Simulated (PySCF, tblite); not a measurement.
# C6H7S−: changes of charge

What do calculations give for the changes of charge of C6H7S− (`C#CC/C([S-])=C/C`)?

Computed with tblite 0.8.0 and PySCF 2.14.0 and routines of our own; the level stands in each step. Atoms count from 0.

### 1 The system as given

14 atoms, charge -1, multiplicity 1; geometry from: start built from the parent or by distance geometry.

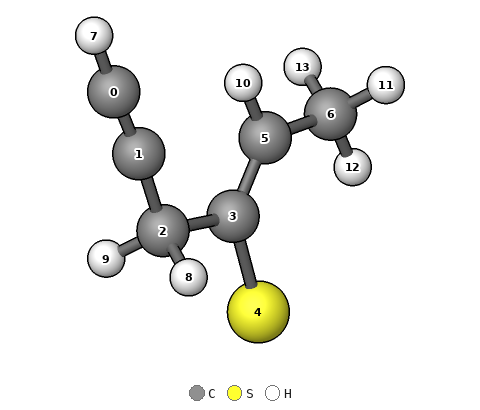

The starting geometry (carbon grey, sulfur yellow, hydrogen white).

### 2 Optimising the geometry with GFN2-xTB

What the job is given:

```
{"job": {"kind": "relax", "xc": "GFN2-xTB", "basis": "xTB"}, "charge": -1, "multiplicity": 1}
C      2.803400     0.790400     0.877700
C      2.076200     0.022400     0.275800
C      1.269200    -0.975100    -0.427200
C     -0.274100    -0.717900    -0.398600
S     -1.168200    -1.962700    -1.267400
C     -0.823100     0.308400     0.286800
C     -2.261700     0.666200     0.420900
H      3.411800     1.502600     1.407500
H      1.589400    -0.973500    -1.480100
H      1.467600    -1.964600    -0.015900
H     -0.167500     1.000300     0.808900
H     -2.442700     1.657900     0.031200
H     -2.951300    -0.021000    -0.066400
H     -2.530300     0.665700     1.482500
```

On the command line:

```console
> OMP_NUM_THREADS=1 python redox_run.py task.json out
```

This one command runs all jobs of the session in turn.

What it wrote:

```text
step      E/eV     max force
  0    -538.14061    1.237
  1    -538.17938    2.588
  2    -538.21399    1.304
  3    -538.23407    0.361
  4    -538.24341    0.288
  5    -538.25179    0.264
  6    -538.25677    0.226
  7    -538.26289    0.197
  8    -538.26902    0.194
  9    -538.27366    0.158
 10    -538.27659    0.154
 11    -538.27880    0.152
 12    -538.28054    0.148
 13    -538.28201    0.129
 14    -538.28340    0.097
 15    -538.28479    0.103
 16    -538.28608    0.112
 17    -538.28707    0.089
 18    -538.28772    0.065
 19    -538.28811    0.047
 20    -538.28838    0.048
 21    -538.28858    0.045
 22    -538.28873    0.033
 23    -538.28881    0.023
 24    -538.28887    0.016
 25    -538.28891    0.017
 26    -538.28895    0.015
 27    -538.28898    0.013
 28    -538.28899    0.009
```

The steps of the relaxation:

```csv
step,energy from step 0 (eV),largest force (eV/Å)
0,0.0000,1.2369
1,-0.0388,2.5885
2,-0.0734,1.3036
3,-0.0935,0.3610
4,-0.1028,0.2877
5,-0.1112,0.2644
6,-0.1162,0.2256
7,-0.1223,0.1973
8,-0.1284,0.1944
9,-0.1330,0.1582
10,-0.1360,0.1541
11,-0.1382,0.1522
12,-0.1399,0.1479
13,-0.1414,0.1292
14,-0.1428,0.0966
15,-0.1442,0.1028
16,-0.1455,0.1117
17,-0.1465,0.0889
18,-0.1471,0.0649
19,-0.1475,0.0471
20,-0.1478,0.0478
21,-0.1480,0.0447
22,-0.1481,0.0326
23,-0.1482,0.0231
24,-0.1483,0.0155
25,-0.1483,0.0166
26,-0.1483,0.0149
27,-0.1484,0.0132
28,-0.1484,0.0086
```

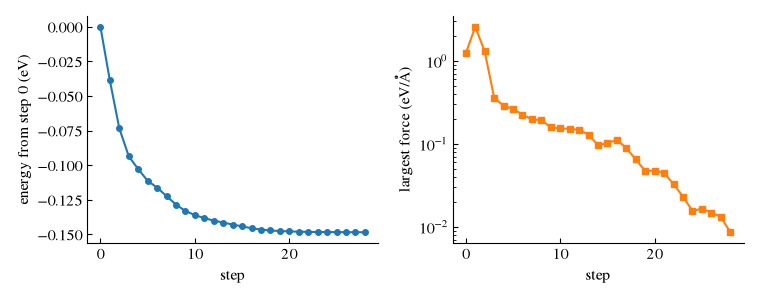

Energy and largest force along the relaxation.

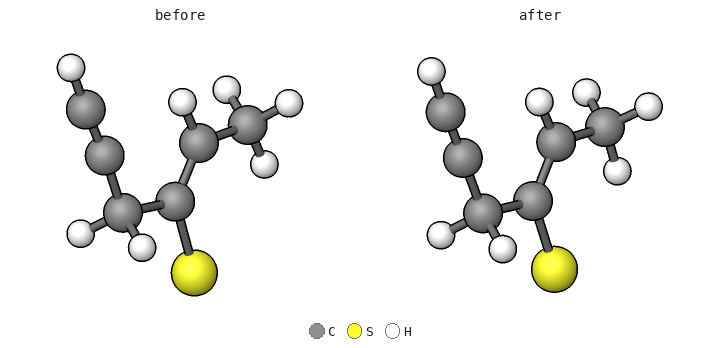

Before and after, at one scale.

Distances of close pairs at the start and the end, largest changes first:

```csv
bond,before (Å),after (Å),change (Å)
C3–S4,1.762,1.717,-0.044
C2–C3,1.565,1.528,-0.037
C0–H7,1.076,1.050,-0.026
C1–C2,1.463,1.442,-0.021
C0–C1,1.217,1.199,-0.018
C6–H11,1.081,1.096,+0.015
C3–C5,1.351,1.342,-0.008
C2–H9,1.090,1.097,+0.008
```

The final coordinates are the input of the step that follows.

### 3 Vibrational analysis with GFN2-xTB

What the job is given:

```
{"job": {"kind": "ir", "xc": "GFN2-xTB", "basis": "xTB"}, "charge": -1, "multiplicity": 1}
C      2.767389     0.775429     0.860059
C      2.066173    -0.005238     0.279489
C      1.236098    -0.952839    -0.422926
C     -0.268434    -0.696586    -0.355543
S     -1.187107    -1.866263    -1.214410
C     -0.770231     0.349940     0.319208
C     -2.231826     0.648747     0.423535
H      3.358490     1.473300     1.376117
H      1.528763    -0.968049    -1.480446
H      1.423704    -1.957136    -0.022565
H     -0.099141     1.033939     0.829885
H     -2.472208     1.632241     0.003825
H     -2.783721    -0.110633    -0.126809
H     -2.569305     0.642204     1.466336
```

What it wrote:

```text
mode    cm-1     km/mol
  1      -8.8      5.31
  2     130.1      0.52
  3     136.7      0.39
  4     208.5      3.12
  5     211.8      8.42
  6     272.5      6.27
  7     282.3      0.10
  8     392.9      1.23
  9     418.9      2.41
 10     517.0      1.63
 11     608.0     19.32
 12     613.0     21.53
 13     700.0      5.67
 14     744.6      8.73
 15     898.3      5.27
 16     934.4     57.40
 17    1003.8     19.43
 18    1044.0      0.33
 19    1076.5     62.61
 20    1120.8      4.67
 21    1155.1      0.22
 22    1253.7     10.41
 23    1306.2     64.87
 24    1391.3      0.44
 25    1440.6      1.56
 26    1492.3      0.12
 27    1504.4     20.09
 28    1650.0     75.44
 29    2271.1    102.34
 30    2888.2     44.32
 31    2890.4    109.22
 32    2917.5    117.35
 33    2920.0    102.24
 34    2991.8     85.70
 35    3020.8     43.83
 36    3370.8      4.18
ZPE 273.868  H(298)-E 299.236  G(298)-E 185.208 kJ/mol  S 382.45 J/(mol K)
```

The strongest bands and the atoms that carry them (share of the mass-weighted mode):

```csv
cm⁻¹,km/mol,atoms
1076,62.6,"C3 38 %, C2 19 %"
1306,64.9,"H10 57 %, C3 12 %"
1650,75.4,"C5 48 %, C3 44 %"
2271,102.3,"C1 59 %, C0 32 %"
2890,109.2,"H8 37 %, H9 36 %"
2918,117.3,"H9 44 %, H8 42 %"
2920,102.2,"H11 44 %, H13 42 %"
2992,85.7,H10 90 %
```

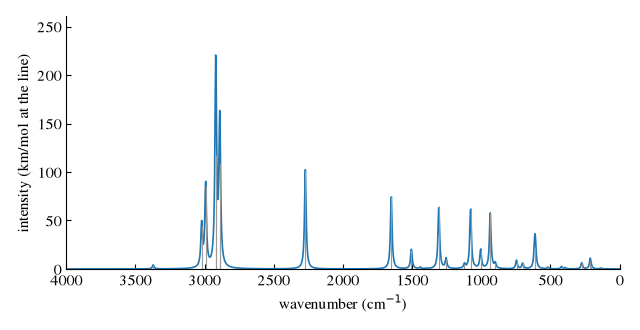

The infrared spectrum from these modes, unscaled. Lines are broadened to a width of 14 cm⁻¹ (Lorentzian).

### 4 Relaxing the molecule at PBE0-D3(BJ)/def2-SVP

The job, as its differences from that of step 3:

```diff
@@ -1,2 +1,2 @@
-{"job": {"kind": "ir", "xc": "GFN2-xTB", "basis": "xTB"}, "charge": -1, "multiplicity": 1}
+{"job": {"xc": "PBE0", "basis": "def2-SVP", "d3": "d3bj", "grid": 1, "kind": "geom"}, "charge": -1, "multiplicity": 1}
 C      2.767389     0.775429     0.860059
```

What it wrote:

```text
step   0  E = -630.28167679  max force = 0.015102
step   1  E = -630.28457379  max force = 0.002603
step   2  E = -630.28463729  max force = 0.000313
step   3  E = -630.28464109  max force = 0.000197
optimisation converged
```

Wall time 77 s (1 thread of Intel Xeon at 2.50GHz, shared host); peak memory 0.59 GiB.

Along the way:

```csv
step,energy from step 0 (eV),largest force component (eV/Å)
0,0.0000,0.7766
1,-0.0788,0.1339
2,-0.0806,0.0161
3,-0.0807,0.0101
```

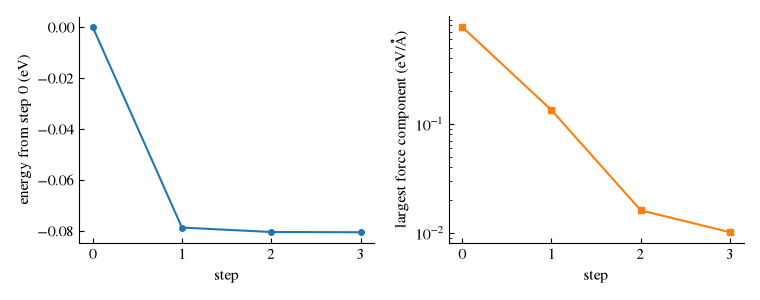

Energy and force, step by step.

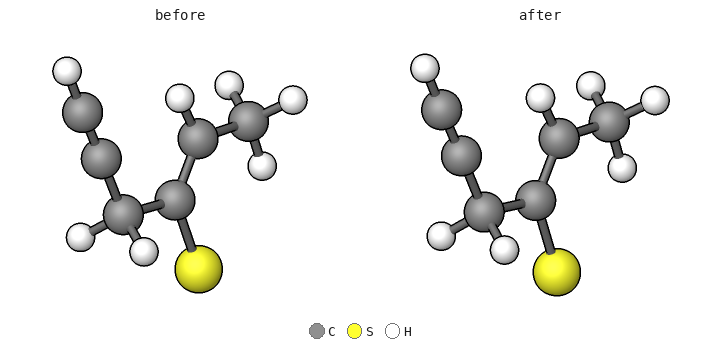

The geometry before (left) and after (right).

Distances of close pairs at the start and the end, largest changes first:

```csv
bond,before (Å),after (Å),change (Å)
C0–H7,1.050,1.072,+0.022
C3–C5,1.342,1.360,+0.017
C1–C2,1.442,1.459,+0.016
C0–C1,1.199,1.215,+0.016
C6–H12,1.088,1.103,+0.015
C3–S4,1.717,1.732,+0.015
C6–H11,1.096,1.109,+0.013
C6–H13,1.096,1.109,+0.012
```

The final coordinates are the input of the step that follows.

```csv
at the end point,value
point group (found at 0.08 Å tolerance),Cs
"rotational constants (GHz, main isotopes)","3.280, 1.390, 0.988"
```

### 5 Single point (C₆H₇S−): CAM-B3LYP-D3(BJ)/ma-def2-SVP

Geometry: PBE0-D3(BJ)/def2-SVP.

What the job is given:

```
{"job": {"kind": "sp", "xc": "CAM-B3LYP", "basis": "ma-def2-SVP", "d3": "d3bj", "grid": 2}, "charge": -1, "multiplicity": 1}
C      2.817953     0.815504     0.885068
C      2.087926     0.038141     0.302142
C      1.236863    -0.911665    -0.405585
C     -0.281566    -0.713225    -0.365845
S     -1.143209    -1.931975    -1.244947
C     -0.797402     0.343729     0.316992
C     -2.260749     0.621218     0.413895
H      3.441882     1.514663     1.406464
H      1.533299    -0.942552    -1.468869
H      1.441047    -1.930252    -0.031228
H     -0.107635     1.028944     0.824659
H     -2.537518     1.608940    -0.006343
H     -2.795698    -0.161366    -0.149852
H     -2.628850     0.615644     1.459500
```

What it wrote:

```text
coarse grid: 12480 points
cycle   1  E = -630.4291760092  dE =  7.813e-01  |g| = 4.635e-01  |ddm| = 7.050e+00
cycle   2  E = -630.4694040906  dE = -4.023e-02  |g| = 3.751e-01  |ddm| = 1.044e+01
cycle   3  E = -630.5114112249  dE = -4.201e-02  |g| = 4.157e-02  |ddm| = 6.253e+00
cycle   4  E = -630.5117628914  dE = -3.517e-04  |g| = 2.605e-02  |ddm| = 2.891e-01
cycle   5  E = -630.5119299307  dE = -1.670e-04  |g| = 1.072e-02  |ddm| = 1.317e-01
cycle   6  E = -630.5119582667  dE = -2.834e-05  |g| = 2.908e-03  |ddm| = 4.157e-02
cycle   7  E = -630.5119606190  dE = -2.352e-06  |g| = 8.423e-04  |ddm| = 1.717e-02
final grid: 116600 points
cycle   8  E = -630.5993420712  dE = -2.540e-05  |g| = 2.812e-03  |ddm| = 8.161e-02
cycle   9  E = -630.5993422086  dE = -1.374e-07  |g| = 2.803e-03  |ddm| = 2.440e-02
cycle  10  E = -630.5993443304  dE = -2.122e-06  |g| = 3.357e-04  |ddm| = 9.500e-03
cycle  11  E = -630.5993443568  dE = -2.642e-08  |g| = 1.667e-04  |ddm| = 1.672e-03
cycle  12  E = -630.5993443631  dE = -6.301e-09  |g| = 7.623e-05  |ddm| = 2.026e-03
converged SCF energy = -630.5993443631
```

Run time: 43 s. Hardware: 1 thread of Intel Xeon at 2.50GHz, shared host; peak memory 0.67 GiB.

The fields below are evaluated on a grid from the run's orbitals.

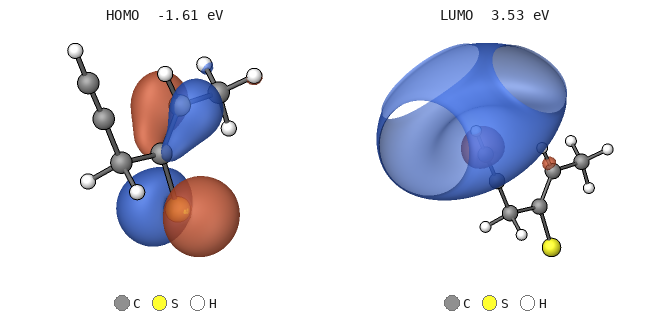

CAM-B3LYP/ma-def2-SVP orbitals near the gap, drawn at the value that encloses 70 % of each; the two colours are the two signs. The LUMO is diffuse and is cut off by the edge of the grid.

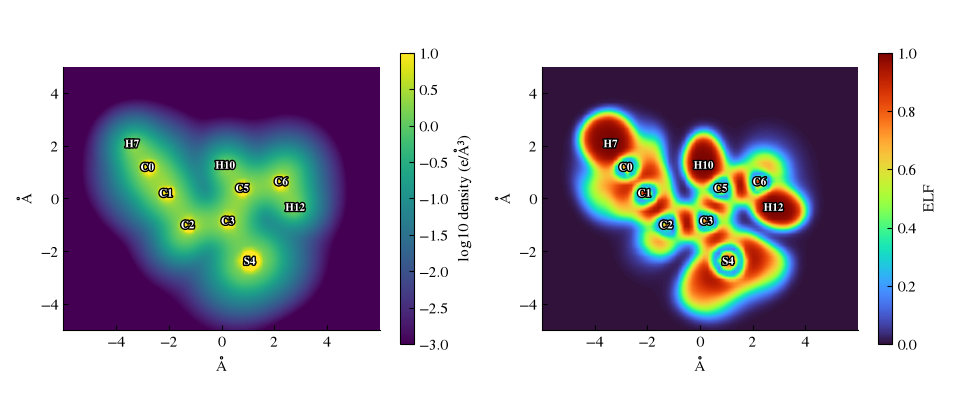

Density (left) and ELF (right) in a plane through or near 10 of the atoms.

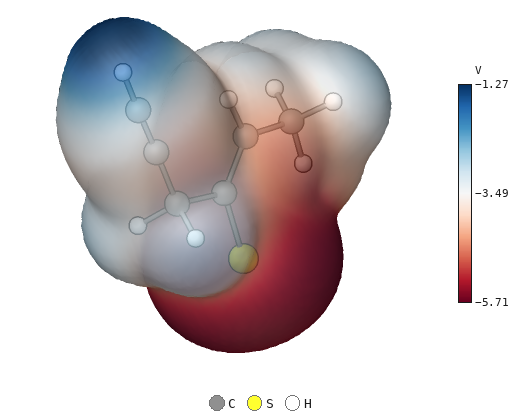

Electrostatic potential on the surface of density 0.002 e/bohr³; red is low, blue high. It runs from -5.71 V near S4 to -1.27 V near H7.

### 6 Single point (C₆H₇S radical): CAM-B3LYP-D3(BJ)/ma-def2-SVP

Geometry: PBE0-D3(BJ)/def2-SVP, that of another charge or spin state.

The job, as its differences from that of step 5:

```diff
@@ -1,2 +1,2 @@
-{"job": {"kind": "sp", "xc": "CAM-B3LYP", "basis": "ma-def2-SVP", "d3": "d3bj", "grid": 2}, "charge": -1, "multiplicity": 1}
+{"job": {"kind": "sp", "xc": "CAM-B3LYP", "basis": "ma-def2-SVP", "d3": "d3bj", "grid": 2}, "charge": 0, "multiplicity": 2}
 C      2.817953     0.815504     0.885068
```

What it wrote:

```text
final grid: 116600 points
cycle   1  E = -630.5171261780  dE =  6.357e-10  |g| = 5.107e-05  |ddm| = 1.295e-04
converged SCF energy = -630.5171261780
```

Run time: 2 min. Hardware: 1 thread of Intel Xeon at 2.50GHz, shared host; peak memory 0.78 GiB.

### 7 Relaxing the molecule with GFN2-xTB

This step treats C₆H₇S radical, labelled `C#CCC(=S)[CH]C` (the label fixes atoms and charge, not where charge and spin sit).

What the job is given:

```
{"job": {"kind": "relax", "xc": "GFN2-xTB", "basis": "xTB"}, "charge": 0, "multiplicity": 2}
C      2.834200     0.809400     0.879800
C      2.077200     0.046800     0.279100
C      1.254300    -0.919300    -0.402400
C     -0.284100    -0.698600    -0.386400
S     -1.146400    -1.935800    -1.233600
C     -0.808400     0.342000     0.308200
C     -2.260300     0.627000     0.402900
H      3.453300     1.523700     1.411500
H      1.542300    -0.949400    -1.470100
H      1.431700    -1.932900    -0.025900
H     -0.114600     1.025000     0.817800
H     -2.546000     1.602200    -0.006500
H     -2.806900    -0.159000    -0.133300
H     -2.621400     0.613700     1.450600
```

What it wrote:

```text
step      E/eV     max force
  0    -531.32999    3.349
  1    -531.23915    7.559
  2    -531.44791    0.805
  3    -531.46807    0.520
  4    -531.49871    0.346
  5    -531.50258    0.195
  6    -531.50937    0.209
  7    -531.51177    0.183
  8    -531.51369    0.093
  9    -531.51447    0.066
 10    -531.51514    0.065
 11    -531.51558    0.061
 12    -531.51584    0.037
 13    -531.51598    0.036
 14    -531.51614    0.038
 15    -531.51632    0.046
 16    -531.51653    0.048
 17    -531.51675    0.042
 18    -531.51703    0.048
 19    -531.51744    0.065
 20    -531.51793    0.072
 21    -531.51832    0.054
 22    -531.51857    0.036
 23    -531.51877    0.043
 24    -531.51898    0.051
 25    -531.51918    0.041
 26    -531.51932    0.031
 27    -531.51945    0.028
 28    -531.51958    0.031
 29    -531.51971    0.030
 30    -531.51980    0.023
 31    -531.51986    0.020
 32    -531.51992    0.022
 33    -531.51999    0.028
 34    -531.52006    0.022
 35    -531.52011    0.015
 36    -531.52014    0.012
 37    -531.52016    0.013
 38    -531.52017    0.010
 39    -531.52018    0.007
```

The steps of the relaxation: (not every step is listed) (the energy doesn't fall at every step)

```csv
step,energy from step 0 (eV),largest force (eV/Å)
0,0.0000,3.3493
1,0.0908,7.5594
2,-0.1179,0.8054
3,-0.1381,0.5201
4,-0.1687,0.3459
5,-0.1726,0.1951
6,-0.1794,0.2091
7,-0.1818,0.1832
8,-0.1837,0.0928
10,-0.1852,0.0653
12,-0.1859,0.0365
14,-0.1861,0.0381
16,-0.1865,0.0481
18,-0.1870,0.0479
20,-0.1879,0.0720
22,-0.1886,0.0365
24,-0.1890,0.0506
26,-0.1893,0.0306
28,-0.1896,0.0308
30,-0.1898,0.0227
32,-0.1899,0.0225
34,-0.1901,0.0216
35,-0.1901,0.0153
36,-0.1902,0.0122
37,-0.1902,0.0130
38,-0.1902,0.0102
39,-0.1902,0.0070
```

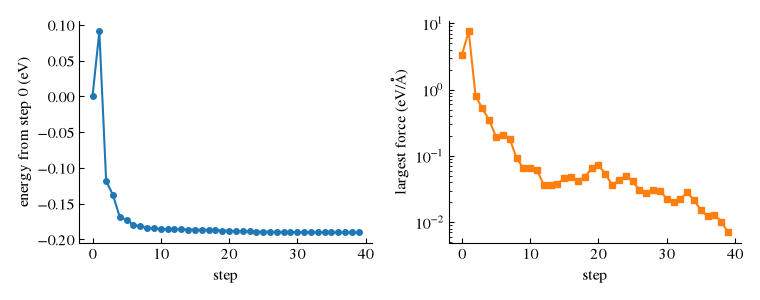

Energy and force, step by step.

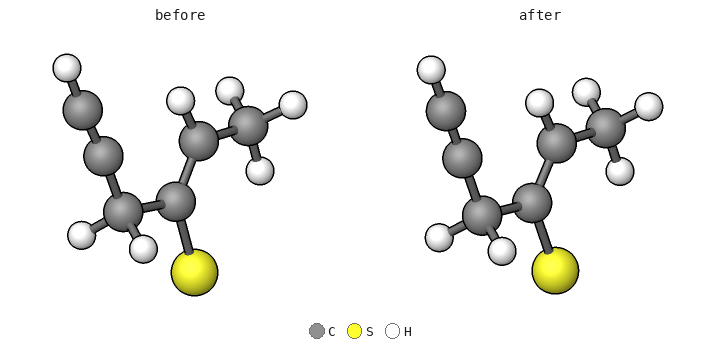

Before and after, at one scale.

Distances of close pairs at the start and the end, largest changes first:

```csv
bond,before (Å),after (Å),change (Å)
C2–C3,1.554,1.511,-0.043
C0–H7,1.085,1.049,-0.036
C0–C1,1.231,1.197,-0.034
C6–H13,1.108,1.091,-0.017
C5–H10,1.099,1.083,-0.016
C3–S4,1.730,1.719,-0.011
C2–H8,1.106,1.096,-0.011
C6–H12,1.097,1.087,-0.010
```

The next job starts from the end point, and lists it.

### 8 Harmonic vibrations with GFN2-xTB

What the job is given:

```
{"job": {"kind": "ir", "xc": "GFN2-xTB", "basis": "xTB"}, "charge": 0, "multiplicity": 2}
C      2.712868     0.828742     0.878107
C      2.052381     0.024983     0.286406
C      1.258660    -0.948975    -0.431169
C     -0.232018    -0.711507    -0.361494
S     -1.183849    -1.871498    -1.199563
C     -0.782342     0.326185     0.304868
C     -2.232907     0.611138     0.405403
H      3.301258     1.527381     1.393617
H      1.562279    -0.950821    -1.483957
H      1.471054    -1.947193    -0.032673
H     -0.118173     1.014635     0.812136
H     -2.446800     1.600084    -0.002641
H     -2.819572    -0.131291    -0.130061
H     -2.537853     0.622940     1.452740
```

What it wrote:

```text
mode    cm-1     km/mol
  1      13.3      3.23
  2     111.7      0.89
  3     127.9      0.72
  4     196.7      1.45
  5     222.1      1.23
  6     275.5      2.75
  7     285.6      0.81
  8     402.2      0.00
  9     406.2      0.03
 10     522.6      4.11
 11     638.8     25.56
 12     648.3     16.64
 13     745.3     12.76
 14     766.1      7.52
 15     905.8      6.21
 16     931.6      2.82
 17     999.9      4.37
 18    1006.6     16.70
 19    1097.4     33.25
 20    1137.4      8.22
 21    1151.5      0.36
 22    1251.6      0.33
 23    1295.7      4.82
 24    1388.7     19.03
 25    1415.4      3.53
 26    1447.7      5.24
 27    1452.1     49.83
 28    1556.1     69.06
 29    2291.5      8.23
 30    2923.7      8.69
 31    2946.9     11.36
 32    2980.1     11.01
 33    2999.6     10.74
 34    3040.7      6.83
 35    3057.8     19.11
 36    3399.0      4.82
ZPE 275.374  H(298)-E 300.694  G(298)-E 185.359 kJ/mol  S 386.84 J/(mol K)
```

Which atoms move in the most intense modes:

```csv
cm⁻¹,km/mol,atoms
639,25.6,"H7 81 %, C0 12 %"
648,16.6,"H7 67 %, C0 11 %"
1007,16.7,"C2 35 %, C0 16 %"
1097,33.2,"C3 37 %, C2 15 %"
1389,19.0,"H11 28 %, H13 28 %, H12 22 %, C6 20 %"
1452,49.8,"H11 35 %, H13 34 %, H12 15 %"
1556,69.1,"C5 48 %, C3 34 %"
3058,19.1,"H10 78 %, H12 15 %"
```

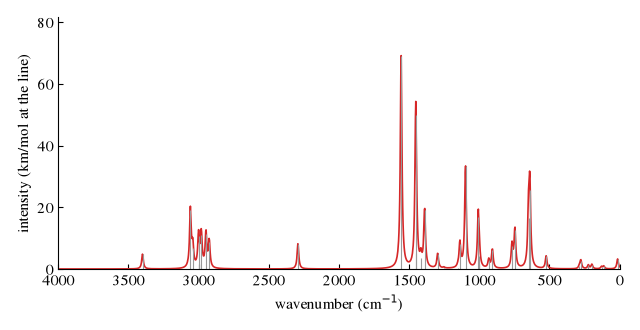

The infrared spectrum from these modes, unscaled. Lines are broadened to a width of 14 cm⁻¹ (Lorentzian).

[end of part 1 of 2]
